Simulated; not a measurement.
C9H7CuF6O2

Input

```
crystal:
  periodic: [false, false, false]
  atoms:
    - {symbol: Cu, position_ang: [-0.470442, -0.697444, 0.004538]}
    - {symbol: O, position_ang: [1.302572, -0.303035, -0.731558]}
    - {symbol: C, position_ang: [1.826913, 0.847640, -0.623675]}
    - {symbol: C, position_ang: [3.218432, 0.948320, -1.286810]}
    - {symbol: F, position_ang: [4.018407, -0.042659, -0.847252]}
    - {symbol: F, position_ang: [3.834999, 2.124525, -1.035421]}
    - {symbol: F, position_ang: [3.095823, 0.823495, -2.626269]}
    - {symbol: C, position_ang: [1.292696, 2.001192, -0.013526]}
    - {symbol: C, position_ang: [0.008151, 2.042846, 0.567678]}
    - {symbol: C, position_ang: [-0.491980, 3.392202, 1.130363]}
    - {symbol: F, position_ang: [-1.044395, 3.220254, 2.345714]}
    - {symbol: F, position_ang: [-1.435976, 3.904810, 0.309873]}
    - {symbol: F, position_ang: [0.495955, 4.307601, 1.245639]}
    - {symbol: O, position_ang: [-0.842620, 1.106985, 0.671263]}
    - {symbol: H, position_ang: [1.898458, 2.913496, -0.003815]}
    - {symbol: C, position_ang: [-0.976644, -2.585437, -0.229333]}
    - {symbol: C, position_ang: [-0.170792, -3.632119, -0.876614]}
    - {symbol: C, position_ang: [-1.914966, -1.987058, 0.374573]}
    - {symbol: C, position_ang: [-3.190088, -1.719459, 1.058019]}
    - {symbol: H, position_ang: [0.817212, -3.737872, -0.384943]}
    - {symbol: H, position_ang: [-0.691956, -4.611026, -0.832496]}
    - {symbol: H, position_ang: [0.023737, -3.386599, -1.940201]}
    - {symbol: H, position_ang: [-3.759896, -2.660537, 1.205138]}
    - {symbol: H, position_ang: [-3.818623, -1.019802, 0.470464]}
    - {symbol: H, position_ang: [-3.024975, -1.250320, 2.048641]}
basis:
  gaussian: {orbitals: def2-TZVP, fitting: {mean_field: def2-universal-jkfit}, initial_orbitals: start.molden}
hamiltonian: {xc: pbe0, dispersion: d4}
scf: {omitted_lower_state_checks: [starts]}
output: {forces: true, orbitals: {seedname: orbitals}}
```

Launched as:

```sh
dft run in.yaml --threads 2 --pin off --events-out ev --progress --plain --max-ram 31744MiB --backend cuda --devices 0, --max-vram 18GiB
```

Geometry: PBE-D4/def2-SVP; not at a stationary point (largest force 1.9 eV/Å).

The calculation used RKS PBE0-D4/def2-TZVP.

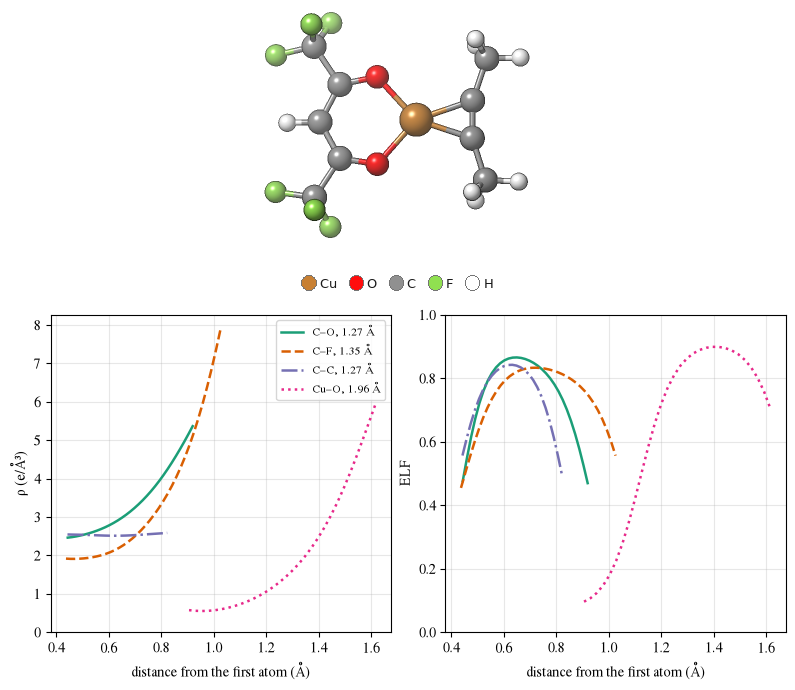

Figure 1. Electron density and electron localisation function along straight lines between neighbouring atoms. The curves leave out the atomic cores. The structure is drawn too.

Q: Compare the contacts.

A: C–O (1.27 Å): ρ is about 2.9 e/Å³ halfway; the ELF peaks at about 0.85 between the atoms; a polar covalent bond.
C–F (1.35 Å): ρ at the midpoint is about 2.3 e/Å³, with its minimum of 1.9 e/Å³ about 0.5 Å from C; the ELF peaks at about 0.85 between the atoms: a shared but strongly polarised pair.
C–C (1.27 Å): the density is about 2.5 e/Å³ at the midpoint; the ELF peaks at about 0.85 between the atoms; a multiple bond.
Cu–O (1.96 Å): the density is about 0.56 e/Å³ at the midpoint; the ELF peaks at about 0.90 in the valence shell of O, 0.6 Å from its nucleus, and is about 0.15 at the midpoint.

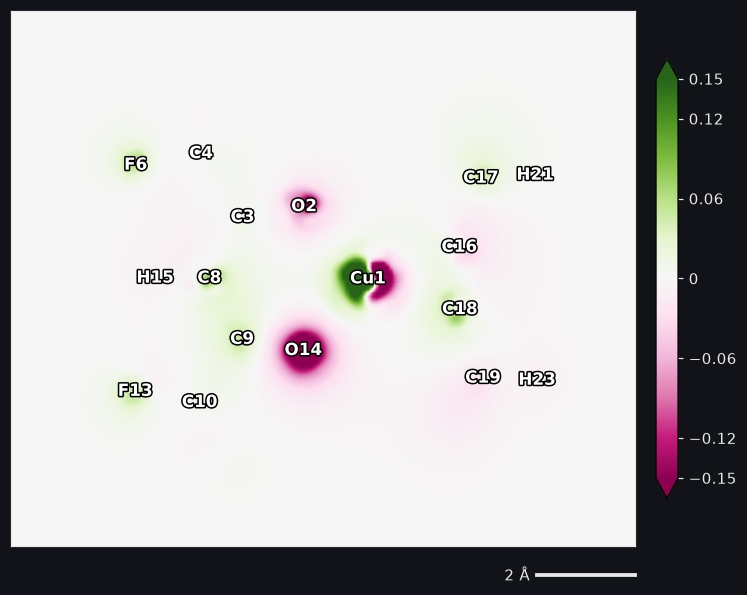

Figure 2. The HOMO on the plane of atoms C4, C3 and C8 (values in Å⁻³ᐟ²; the overall sign is arbitrary).

Q: Where does this orbital lie, and at what energy?

A: Its weight (Hirshfeld) is mainly on Cu1 (about 20 %), C8 (about 20 %), O14 (about 10 %), O2 (about 10 %), C18 (about 10 %) and C16 (about 10 %). Its energy is −7.21 eV.

Run time: the PBE0-D4/def2-TZVP single point behind this (25 atoms in its input) took 4.1 s on one NVIDIA H100 GPU, with 2 threads of AMD EPYC 7R13. The host and GPU were shared, so the time is rough. The program was a development build.
